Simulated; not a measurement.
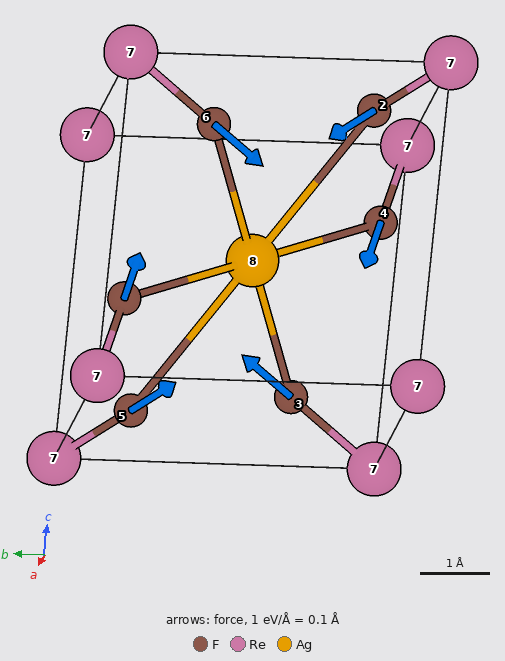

Starting geometry of a crystal of ReAgF6 (a generated structure, set up in R-3) with the computed forces as blue arrows. Style: ball-and-stick. Shown: the cell of the calculation, from a free direction.

The start is a swapped structure.

Computed with DFT, PAW plane waves, r2SCAN. (plane-wave cutoff 500 eV; k-point mesh 4 × 4 × 4; occupations fermi dirac; smearing width 0.1 eV; no spin polarisation; cell and atoms relaxed; force threshold 0.03 eV/Å; at most 80 steps)

> Is this structure relaxed? If not, where do the atoms go?

It isn't relaxed: the largest force vector, on F atoms, is 10.13 eV/Å. The atoms end up moving mostly along the starting forces (cosine between the two patterns 0.91). The largest moves relative to the cell, 0.36 Å, are those of F atoms. Re and Ag stay in place. The drawn cell changes as follows: a = b = c 4.797 → 4.377 Å (−8.8 %), α 96.0° → 97.5°, β 96.0° → 97.5°, γ 96.0° → 97.5°; the volume changes by −24.8 %. Near-neighbour distances that change, for instance: Ag–F 3.029 → 2.583 Å, Ag–F 2.825 → 2.452 Å, F–Re 1.691 → 1.874 Å. Among the angles between lasting bonds that change: F–Re–F 91.0° → 93.5°, F–Re–F 89.0° → 86.5°. The space group stays R-3 (No. 148). After 7 accepted moves (9 points after the start) the energy has fallen by 536 meV per atom. With the target pressure of 20 GPa, the enthalpy E + pV changes by −956 meV per atom. The largest force component goes from 7.9 to 0.00031 eV/Å. The pressure goes from 50.50 to 20.00 GPa. The SCF was repeated twice at an unchanged geometry on a basis and grid sized afresh for the cell, which shifted the energy by 4.2 meV per atom at most.

Run time: the run behind this (8 atoms in its input) needed 1.7 min on 2 threads of Arm Neoverse V1. Command: `dft run input.yaml --threads 2 --pin off --max-ram 3584MiB --backend cpu --events-out ev --progress --plain --runs-dir out`. The host was shared, so the time is rough. The program was a development build.
